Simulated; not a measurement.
# Molecular dynamics, with input and output: C$_{2}$H$_{7}$B (part 1 of 4)

- system: C$_{2}$H$_{7}$B
- method: RKS PBE0/def2-SVP

It belongs to a series of runs on one base structure; here: dynamics from the highest image of the converged band.

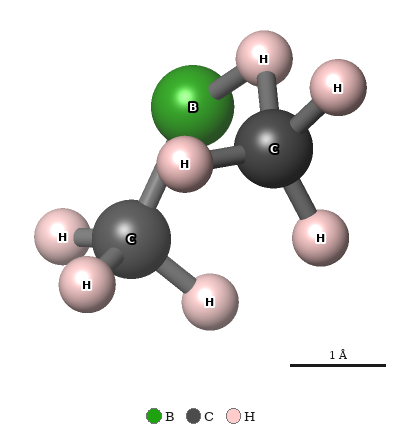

The starting structure (ball-and-stick view, seen at a tilt). Bond lengths as drawn: B–C 1.55 Å, B–H 1.30 Å and C–H 1.10 to 1.35 Å.

**Input**
```yaml
crystal:
  periodic: [false, false, false]
  atoms:
    - { symbol: B, position_ang: [0.412743, -0.191858, -0.738847] }
    - { symbol: C, position_ang: [0.780579, -0.02169, 1.337219] }
    - { symbol: H, position_ang: [-0.017298, -0.685557, 1.692271] }
    - { symbol: H, position_ang: [1.725907, -0.245829, 1.853744] }
    - { symbol: H, position_ang: [0.523818, 1.039231, 1.451837] }
    - { symbol: H, position_ang: [1.350243, -0.314033, 0.153805] }
    - { symbol: C, position_ang: [-1.11399, 0.092603, -0.666027] }
    - { symbol: H, position_ang: [-1.576828, -0.853912, -0.320625] }
    - { symbol: H, position_ang: [-1.434153, 0.881987, 0.035202] }
    - { symbol: H, position_ang: [-1.527119, 0.299058, -1.66398] }
basis:
  gaussian: { orbitals: def2-SVP }
hamiltonian:
  xc: pbe0
md:
  timestep: 0.5
  n_steps: 200
  ensemble: nve
  temperature: 100.0
  initial_velocities: maxwell_boltzmann
  seed: 7800
```

Machine: 1 thread of Intel Xeon (Granite Rapids), 32 GiB of memory available, shared host.

Run as:
```bash
dft run input.yaml --threads 1 --pin off --max-ram 2048MiB --backend cpu --events-out ev --progress --plain --runs-dir out
```

**The program's output**
```
Engine: dft, x86_64-unknown-linux-gnu
Functional definition: PBE0
  parameter a = 0.25
  parameter kappa = 0.804
  parameter beta = 0.06672455060314922
  exchange = (1 - a)*pbe_x(kappa = kappa, mu = beta*pi^2/3) + a*exact_x
  correlation = pbe_c(beta = beta)
880 factors; integrals over basis functions are off by at most 3.7e-4 eV
mean field evaluation 1: about -2847.6945 eV, gradient 5.2e1 eV
mean field evaluation 2: about -2844.7053 eV, gradient 5.9e1 eV
mean field evaluation 4: about -2854.3737 eV, gradient 3.5e0 eV
mean field evaluation 8: about -2854.4089 eV, gradient 3.2e-2 eV
mean field -2854.40890958 eV, -104.8975926392 hartree, gradient 3.7e-5 eV, S^2 0.000000; 0 other end points of the search recorded, 0 dependent functions left out
the calculation of the forces begins
reference -2854.40893442 eV, -104.8975935521 hartree; 12, 12 occupied and 65, 65 virtual orbitals, 880 factors
md step     0: t =     0.00 fs  T =   100.0 K  F+E_penalty+E_count = -2854.40890958 eV  E_kin = 0.103408 eV  conserved = -2854.30550158 eV  (23 SCF iters)
these checks for a lower state are left out or cut short: starts, cluster_reference, orbital_swaps, neighbouring_geometries, increment
880 factors; integrals over basis functions are off by at most 3.7e-4 eV
mean field evaluation 16: about -2854.4044 eV, gradient 1.4e-3 eV
mean field -2854.40429476 eV, -104.8974230478 hartree, gradient 8.7e-6 eV, S^2 0.000000; 0 other end points of the search recorded, 0 dependent functions left out
the calculation of the forces begins
reference -2854.40431958 eV, -104.8974239600 hartree; 12, 12 occupied and 65, 65 virtual orbitals, 880 factors
md step     1: t =     0.50 fs  T =    95.6 K  F+E_penalty+E_count = -2854.40429476 eV  E_kin = 0.098869 eV  conserved = -2854.30542605 eV  (29 SCF iters)
[... from here on the SCF iterations and repeated set-up lines of each step are left out, up to the last step ...]
md step     2: t =     1.00 fs  T =    83.9 K  F+E_penalty+E_count = -2854.39193645 eV  E_kin = 0.086749 eV  conserved = -2854.30518770 eV  (29 SCF iters)
md step     3: t =     1.50 fs  T =    68.4 K  F+E_penalty+E_count = -2854.37561829 eV  E_kin = 0.070758 eV  conserved = -2854.30486068 eV  (29 SCF iters)
md step     4: t =     2.00 fs  T =    54.1 K  F+E_penalty+E_count = -2854.36047027 eV  E_kin = 0.055908 eV  conserved = -2854.30456178 eV  (23 SCF iters)
md step     5: t =     2.50 fs  T =    45.2 K  F+E_penalty+E_count = -2854.35115352 eV  E_kin = 0.046749 eV  conserved = -2854.30440500 eV  (23 SCF iters)
md step     6: t =     3.00 fs  T =    44.2 K  F+E_penalty+E_count = -2854.35010940 eV  E_kin = 0.045661 eV  conserved = -2854.30444848 eV  (22 SCF iters)
md step     7: t =     3.50 fs  T =    50.3 K  F+E_penalty+E_count = -2854.35666866 eV  E_kin = 0.052003 eV  conserved = -2854.30466614 eV  (24 SCF iters)
md step     8: t =     4.00 fs  T =    60.4 K  F+E_penalty+E_count = -2854.36744540 eV  E_kin = 0.062483 eV  conserved = -2854.30496252 eV  (24 SCF iters)
md step     9: t =     4.50 fs  T =    70.2 K  F+E_penalty+E_count = -2854.37779762 eV  E_kin = 0.072578 eV  conserved = -2854.30521992 eV  (28 SCF iters)
md step    10: t =     5.00 fs  T =    75.7 K  F+E_penalty+E_count = -2854.38364810 eV  E_kin = 0.078300 eV  conserved = -2854.30534798 eV  (28 SCF iters)
md step    11: t =     5.50 fs  T =    75.0 K  F+E_penalty+E_count = -2854.38291033 eV  E_kin = 0.077599 eV  conserved = -2854.30531088 eV  (28 SCF iters)
md step    12: t =     6.00 fs  T =    68.6 K  F+E_penalty+E_count = -2854.37608096 eV  E_kin = 0.070952 eV  conserved = -2854.30512854 eV  (28 SCF iters)
md step    13: t =     6.50 fs  T =    59.1 K  F+E_penalty+E_count = -2854.36595609 eV  E_kin = 0.061095 eV  conserved = -2854.30486128 eV  (28 SCF iters)
md step    14: t =     7.00 fs  T =    50.4 K  F+E_penalty+E_count = -2854.35669688 eV  E_kin = 0.052109 eV  conserved = -2854.30458788 eV  (24 SCF iters)
md step    15: t =     7.50 fs  T =    46.6 K  F+E_penalty+E_count = -2854.35258542 eV  E_kin = 0.048202 eV  conserved = -2854.30438376 eV  (24 SCF iters)
md step    16: t =     8.00 fs  T =    50.8 K  F+E_penalty+E_count = -2854.35682779 eV  E_kin = 0.052526 eV  conserved = -2854.30430129 eV  (24 SCF iters)
md step    17: t =     8.50 fs  T =    64.2 K  F+E_penalty+E_count = -2854.37072337 eV  E_kin = 0.066368 eV  conserved = -2854.30435564 eV  (24 SCF iters)
md step    18: t =     9.00 fs  T =    86.0 K  F+E_penalty+E_count = -2854.39342042 eV  E_kin = 0.088899 eV  conserved = -2854.30452151 eV  (29 SCF iters)
md step    19: t =     9.50 fs  T =   113.7 K  F+E_penalty+E_count = -2854.42231567 eV  E_kin = 0.117575 eV  conserved = -2854.30474037 eV  (28 SCF iters)
md step    20: t =    10.00 fs  T =   144.1 K  F+E_penalty+E_count = -2854.45398338 eV  E_kin = 0.149048 eV  conserved = -2854.30493561 eV  (28 SCF iters)
md step    21: t =    10.50 fs  T =   174.4 K  F+E_penalty+E_count = -2854.48539321 eV  E_kin = 0.180362 eV  conserved = -2854.30503111 eV  (28 SCF iters)
md step    22: t =    11.00 fs  T =   203.2 K  F+E_penalty+E_count = -2854.51511683 eV  E_kin = 0.210146 eV  conserved = -2854.30497039 eV  (28 SCF iters)
md step    23: t =    11.50 fs  T =   231.6 K  F+E_penalty+E_count = -2854.54421070 eV  E_kin = 0.239475 eV  conserved = -2854.30473544 eV  (28 SCF iters)
md step    24: t =    12.00 fs  T =   263.2 K  F+E_penalty+E_count = -2854.57648080 eV  E_kin = 0.272121 eV  conserved = -2854.30435993 eV  (28 SCF iters)
md step    25: t =    12.50 fs  T =   303.7 K  F+E_penalty+E_count = -2854.61793414 eV  E_kin = 0.314005 eV  conserved = -2854.30392878 eV  (24 SCF iters)
md step    26: t =    13.00 fs  T =   359.6 K  F+E_penalty+E_count = -2854.67545803 eV  E_kin = 0.371905 eV  conserved = -2854.30355314 eV  (24 SCF iters)
md step    27: t =    13.50 fs  T =   436.9 K  F+E_penalty+E_count = -2854.75512026 eV  E_kin = 0.451792 eV  conserved = -2854.30332786 eV  (24 SCF iters)
md step    28: t =    14.00 fs  T =   539.1 K  F+E_penalty+E_count = -2854.86074316 eV  E_kin = 0.557451 eV  conserved = -2854.30329200 eV  (24 SCF iters)
md step    29: t =    14.50 fs  T =   667.2 K  F+E_penalty+E_count = -2854.99334066 eV  E_kin = 0.689922 eV  conserved = -2854.30341905 eV  (24 SCF iters)
md step    30: t =    15.00 fs  T =   820.0 K  F+E_penalty+E_count = -2855.15156974 eV  E_kin = 0.847927 eV  conserved = -2854.30364269 eV  (24 SCF iters)
md step    31: t =    15.50 fs  T =   995.0 K  F+E_penalty+E_count = -2855.33281344 eV  E_kin = 1.028912 eV  conserved = -2854.30390109 eV  (24 SCF iters)
md step    32: t =    16.00 fs  T =  1189.5 K  F+E_penalty+E_count = -2855.53422650 eV  E_kin = 1.230053 eV  conserved = -2854.30417330 eV  (24 SCF iters)
md step    33: t =    16.50 fs  T =  1400.9 K  F+E_penalty+E_count = -2855.75318221 eV  E_kin = 1.448694 eV  conserved = -2854.30448844 eV  (24 SCF iters)
md step    34: t =    17.00 fs  T =  1626.6 K  F+E_penalty+E_count = -2855.98694370 eV  E_kin = 1.682036 eV  conserved = -2854.30490760 eV  (24 SCF iters)
md step    35: t =    17.50 fs  T =  1862.8 K  F+E_penalty+E_count = -2856.23178303 eV  E_kin = 1.926291 eV  conserved = -2854.30549167 eV  (24 SCF iters)
md step    36: t =    18.00 fs  T =  2104.0 K  F+E_penalty+E_count = -2856.48201560 eV  E_kin = 2.175751 eV  conserved = -2854.30626419 eV  (24 SCF iters)
md step    37: t =    18.50 fs  T =  2342.5 K  F+E_penalty+E_count = -2856.72947359 eV  E_kin = 2.422285 eV  conserved = -2854.30718867 eV  (23 SCF iters)
md step    38: t =    19.00 fs  T =  2568.1 K  F+E_penalty+E_count = -2856.96378731 eV  E_kin = 2.655622 eV  conserved = -2854.30816578 eV  (23 SCF iters)
md step    39: t =    19.50 fs  T =  2770.1 K  F+E_penalty+E_count = -2857.17352544 eV  E_kin = 2.864460 eV  conserved = -2854.30906557 eV  (23 SCF iters)
md step    40: t =    20.00 fs  T =  2937.9 K  F+E_penalty+E_count = -2857.34780057 eV  E_kin = 3.038018 eV  conserved = -2854.30978293 eV  (23 SCF iters)
md step    41: t =    20.50 fs  T =  3063.1 K  F+E_penalty+E_count = -2857.47771046 eV  E_kin = 3.167454 eV  conserved = -2854.31025652 eV  (23 SCF iters)
md step    42: t =    21.00 fs  T =  3139.8 K  F+E_penalty+E_count = -2857.55729754 eV  E_kin = 3.246834 eV  conserved = -2854.31046404 eV  (23 SCF iters)
md step    43: t =    21.50 fs  T =  3165.7 K  F+E_penalty+E_count = -2857.58404205 eV  E_kin = 3.273632 eV  conserved = -2854.31041006 eV  (22 SCF iters)
md step    44: t =    22.00 fs  T =  3141.8 K  F+E_penalty+E_count = -2857.55899767 eV  E_kin = 3.248877 eV  conserved = -2854.31012066 eV  (22 SCF iters)
md step    45: t =    22.50 fs  T =  3072.2 K  F+E_penalty+E_count = -2857.48657300 eV  E_kin = 3.176924 eV  conserved = -2854.30964917 eV  (22 SCF iters)
md step    46: t =    23.00 fs  T =  2963.8 K  F+E_penalty+E_count = -2857.37386558 eV  E_kin = 3.064789 eV  conserved = -2854.30907697 eV  (21 SCF iters)
md step    47: t =    23.50 fs  T =  2824.7 K  F+E_penalty+E_count = -2857.22951031 eV  E_kin = 2.921001 eV  conserved = -2854.30850903 eV  (22 SCF iters)
md step    48: t =    24.00 fs  T =  2663.4 K  F+E_penalty+E_count = -2857.06217414 eV  E_kin = 2.754137 eV  conserved = -2854.30803697 eV  (21 SCF iters)
md step    49: t =    24.50 fs  T =  2486.8 K  F+E_penalty+E_count = -2856.87921140 eV  E_kin = 2.571508 eV  conserved = -2854.30770306 eV  (22 SCF iters)
md step    50: t =    25.00 fs  T =  2300.2 K  F+E_penalty+E_count = -2856.68605193 eV  E_kin = 2.378573 eV  conserved = -2854.30747855 eV  (23 SCF iters)
md step    51: t =    25.50 fs  T =  2107.6 K  F+E_penalty+E_count = -2856.48665966 eV  E_kin = 2.179390 eV  conserved = -2854.30726992 eV  (24 SCF iters)
md step    52: t =    26.00 fs  T =  1912.8 K  F+E_penalty+E_count = -2856.28493071 eV  E_kin = 1.977968 eV  conserved = -2854.30696238 eV  (24 SCF iters)
md step    53: t =    26.50 fs  T =  1721.3 K  F+E_penalty+E_count = -2856.08639731 eV  E_kin = 1.779926 eV  conserved = -2854.30647158 eV  (24 SCF iters)
md step    54: t =    27.00 fs  T =  1541.2 K  F+E_penalty+E_count = -2855.89947183 eV  E_kin = 1.593693 eV  conserved = -2854.30577858 eV  (24 SCF iters)
md step    55: t =    27.50 fs  T =  1383.6 K  F+E_penalty+E_count = -2855.73569237 eV  E_kin = 1.430751 eV  conserved = -2854.30494140 eV  (24 SCF iters)
md step    56: t =    28.00 fs  T =  1261.7 K  F+E_penalty+E_count = -2855.60878896 eV  E_kin = 1.304703 eV  conserved = -2854.30408602 eV  (24 SCF iters)
md step    57: t =    28.50 fs  T =  1188.8 K  F+E_penalty+E_count = -2855.53271934 eV  E_kin = 1.229338 eV  conserved = -2854.30338120 eV  (24 SCF iters)
md step    58: t =    29.00 fs  T =  1176.0 K  F+E_penalty+E_count = -2855.51906533 eV  E_kin = 1.216053 eV  conserved = -2854.30301235 eV  (24 SCF iters)
md step    59: t =    29.50 fs  T =  1229.2 K  F+E_penalty+E_count = -2855.57423027 eV  E_kin = 1.271068 eV  conserved = -2854.30316236 eV  (24 SCF iters)
md step    60: t =    30.00 fs  T =  1346.8 K  F+E_penalty+E_count = -2855.69672362 eV  E_kin = 1.392702 eV  conserved = -2854.30402203 eV  (24 SCF iters)
md step    61: t =    30.50 fs  T =  1517.0 K  F+E_penalty+E_count = -2855.87446854 eV  E_kin = 1.568650 eV  conserved = -2854.30581871 eV  (25 SCF iters)
md step    62: t =    31.00 fs  T =  1714.6 K  F+E_penalty+E_count = -2856.08184714 eV  E_kin = 1.773019 eV  conserved = -2854.30882812 eV  (25 SCF iters)
md step    63: t =    31.50 fs  T =  1898.6 K  F+E_penalty+E_count = -2856.27659703 eV  E_kin = 1.963341 eV  conserved = -2854.31325594 eV  (24 SCF iters)
md step    64: t =    32.00 fs  T =  2011.6 K  F+E_penalty+E_count = -2856.39890781 eV  E_kin = 2.080186 eV  conserved = -2854.31872201 eV  (24 SCF iters)
md step    65: t =    32.50 fs  T =  1989.9 K  F+E_penalty+E_count = -2856.38085483 eV  E_kin = 2.057745 eV  conserved = -2854.32310999 eV  (23 SCF iters)
md step    66: t =    33.00 fs  T =  1799.8 K  F+E_penalty+E_count = -2856.18249755 eV  E_kin = 1.861113 eV  conserved = -2854.32138487 eV  (23 SCF iters)
md step    67: t =    33.50 fs  T =  1506.3 K  F+E_penalty+E_count = -2855.86587286 eV  E_kin = 1.557671 eV  conserved = -2854.30820220 eV  (23 SCF iters)
md step    68: t =    34.00 fs  T =  1318.9 K  F+E_penalty+E_count = -2855.65394938 eV  E_kin = 1.363878 eV  conserved = -2854.29007124 eV  (24 SCF iters)
md step    69: t =    34.50 fs  T =  1473.3 K  F+E_penalty+E_count = -2855.81220218 eV  E_kin = 1.523475 eV  conserved = -2854.28872767 eV  (23 SCF iters)
md step    70: t =    35.00 fs  T =  1981.2 K  F+E_penalty+E_count = -2856.35682120 eV  E_kin = 2.048717 eV  conserved = -2854.30810448 eV  (23 SCF iters)
md step    71: t =    35.50 fs  T =  2594.9 K  F+E_penalty+E_count = -2857.00926901 eV  E_kin = 2.683326 eV  conserved = -2854.32594313 eV  (23 SCF iters)
md step    72: t =    36.00 fs  T =  3053.2 K  F+E_penalty+E_count = -2857.48762469 eV  E_kin = 3.157302 eV  conserved = -2854.33032248 eV  (23 SCF iters)
md step    73: t =    36.50 fs  T =  3253.5 K  F+E_penalty+E_count = -2857.69018880 eV  E_kin = 3.364423 eV  conserved = -2854.32576580 eV  (23 SCF iters)
md step    74: t =    37.00 fs  T =  3224.0 K  F+E_penalty+E_count = -2857.65284508 eV  E_kin = 3.333885 eV  conserved = -2854.31895987 eV  (21 SCF iters)
md step    75: t =    37.50 fs  T =  3039.5 K  F+E_penalty+E_count = -2857.45632068 eV  E_kin = 3.143092 eV  conserved = -2854.31322902 eV  (22 SCF iters)
md step    76: t =    38.00 fs  T =  2770.7 K  F+E_penalty+E_count = -2857.17437282 eV  E_kin = 2.865127 eV  conserved = -2854.30924573 eV  (22 SCF iters)
md step    77: t =    38.50 fs  T =  2469.1 K  F+E_penalty+E_count = -2856.85994458 eV  E_kin = 2.553244 eV  conserved = -2854.30670042 eV  (22 SCF iters)
md step    78: t =    39.00 fs  T =  2168.2 K  F+E_penalty+E_count = -2856.54727085 eV  E_kin = 2.242120 eV  conserved = -2854.30515046 eV  (23 SCF iters)
md step    79: t =    39.50 fs  T =  1888.5 K  F+E_penalty+E_count = -2856.25712305 eV  E_kin = 1.952855 eV  conserved = -2854.30426782 eV  (23 SCF iters)
md step    80: t =    40.00 fs  T =  1641.3 K  F+E_penalty+E_count = -2856.00110879 eV  E_kin = 1.697282 eV  conserved = -2854.30382667 eV  (24 SCF iters)
md step    81: t =    40.50 fs  T =  1432.2 K  F+E_penalty+E_count = -2855.78469940 eV  E_kin = 1.481028 eV  conserved = -2854.30367114 eV  (23 SCF iters)
md step    82: t =    41.00 fs  T =  1262.6 K  F+E_penalty+E_count = -2855.60936416 eV  E_kin = 1.305673 eV  conserved = -2854.30369069 eV  (23 SCF iters)
md step    83: t =    41.50 fs  T =  1131.7 K  F+E_penalty+E_count = -2855.47411644 eV  E_kin = 1.170310 eV  conserved = -2854.30380644 eV  (24 SCF iters)
md step    84: t =    42.00 fs  T =  1037.3 K  F+E_penalty+E_count = -2855.37662251 eV  E_kin = 1.072655 eV  conserved = -2854.30396745 eV  (24 SCF iters)
md step    85: t =    42.50 fs  T =   976.5 K  F+E_penalty+E_count = -2855.31392466 eV  E_kin = 1.009780 eV  conserved = -2854.30414439 eV  (24 SCF iters)
md step    86: t =    43.00 fs  T =   946.3 K  F+E_penalty+E_count = -2855.28286109 eV  E_kin = 0.978540 eV  conserved = -2854.30432086 eV  (24 SCF iters)
md step    87: t =    43.50 fs  T =   943.7 K  F+E_penalty+E_count = -2855.28031382 eV  E_kin = 0.975832 eV  conserved = -2854.30448229 eV  (24 SCF iters)
md step    88: t =    44.00 fs  T =   965.9 K  F+E_penalty+E_count = -2855.30342883 eV  E_kin = 0.998817 eV  conserved = -2854.30461204 eV  (24 SCF iters)
md step    89: t =    44.50 fs  T =  1010.7 K  F+E_penalty+E_count = -2855.34987600 eV  E_kin = 1.045183 eV  conserved = -2854.30469257 eV  (24 SCF iters)
md step    90: t =    45.00 fs  T =  1076.7 K  F+E_penalty+E_count = -2855.41812313 eV  E_kin = 1.113411 eV  conserved = -2854.30471202 eV  (24 SCF iters)
md step    91: t =    45.50 fs  T =  1163.3 K  F+E_penalty+E_count = -2855.50762811 eV  E_kin = 1.202958 eV  conserved = -2854.30466980 eV  (24 SCF iters)
md step    92: t =    46.00 fs  T =  1271.0 K  F+E_penalty+E_count = -2855.61886429 eV  E_kin = 1.314286 eV  conserved = -2854.30457795 eV  (23 SCF iters)
md step    93: t =    46.50 fs  T =  1401.0 K  F+E_penalty+E_count = -2855.75316084 eV  E_kin = 1.448703 eV  conserved = -2854.30445762 eV  (23 SCF iters)
md step    94: t =    47.00 fs  T =  1555.1 K  F+E_penalty+E_count = -2855.91240054 eV  E_kin = 1.608063 eV  conserved = -2854.30433774 eV  (23 SCF iters)
md step    95: t =    47.50 fs  T =  1735.2 K  F+E_penalty+E_count = -2856.09859960 eV  E_kin = 1.794338 eV  conserved = -2854.30426148 eV  (23 SCF iters)
md step    96: t =    48.00 fs  T =  1942.8 K  F+E_penalty+E_count = -2856.31328019 eV  E_kin = 2.008973 eV  conserved = -2854.30430730 eV  (23 SCF iters)
md step    97: t =    48.50 fs  T =  2177.5 K  F+E_penalty+E_count = -2856.55634825 eV  E_kin = 2.251720 eV  conserved = -2854.30462776 eV  (23 SCF iters)
md step    98: t =    49.00 fs  T =  2435.4 K  F+E_penalty+E_count = -2856.82394162 eV  E_kin = 2.518429 eV  conserved = -2854.30551216 eV  (22 SCF iters)
md step    99: t =    49.50 fs  T =  2704.7 K  F+E_penalty+E_count = -2857.10440463 eV  E_kin = 2.796924 eV  conserved = -2854.30748112 eV  (22 SCF iters)
md step   100: t =    50.00 fs  T =  2959.0 K  F+E_penalty+E_count = -2857.37123454 eV  E_kin = 3.059840 eV  conserved = -2854.31139433 eV  (22 SCF iters)
md step   101: t =    50.50 fs  T =  3146.5 K  F+E_penalty+E_count = -2857.57206665 eV  E_kin = 3.253695 eV  conserved = -2854.31837119 eV  (23 SCF iters)
md step   102: t =    51.00 fs  T =  3179.1 K  F+E_penalty+E_count = -2857.61626806 eV  E_kin = 3.287419 eV  conserved = -2854.32884944 eV  (23 SCF iters)
md step   103: t =    51.50 fs  T =  2938.0 K  F+E_penalty+E_count = -2857.37757677 eV  E_kin = 3.038142 eV  conserved = -2854.33943501 eV  (23 SCF iters)
md step   104: t =    52.00 fs  T =  2340.7 K  F+E_penalty+E_count = -2856.75846968 eV  E_kin = 2.420519 eV  conserved = -2854.33795068 eV  (23 SCF iters)
md step   105: t =    52.50 fs  T =  1513.2 K  F+E_penalty+E_count = -2855.87324851 eV  E_kin = 1.564800 eV  conserved = -2854.30844845 eV  (23 SCF iters)
md step   106: t =    53.00 fs  T =   920.7 K  F+E_penalty+E_count = -2855.22310808 eV  E_kin = 0.952067 eV  conserved = -2854.27104121 eV  (23 SCF iters)
```

Timing: the PBE0/def2-SVP dynamics run behind this (10 atoms in its input) took 3.8 min (wall time) on one thread of Intel Xeon 6975P-C (Granite Rapids). The machine was shared, and the program was a development build.
